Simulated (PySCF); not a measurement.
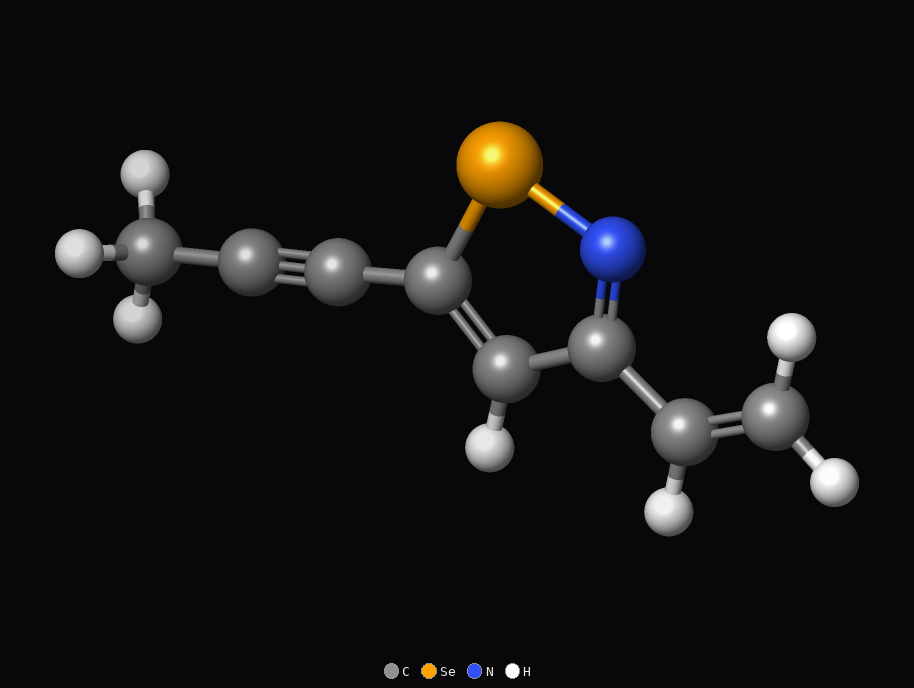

The computed structure is the end point of a PBE0-D3(BJ)/def2-SVP optimisation. No frequency run is at hand to confirm it as a minimum. Properties computed with PBE0/pcSseg-1 in methanol (IEF-PCM) (PySCF 2.14.0).

**Estimate the HOMO–LUMO gap.**

4.81 eV.

**What is the HOMO energy (Kohn–Sham orbital)?**

−6.80 eV.

**What is the dipole moment?**

4.30 D.

Time and hardware: the PBE0/pcSseg-1 NMR shielding run behind this (17 atoms in its input) took 58 s of wall time on one thread (processor not recorded).
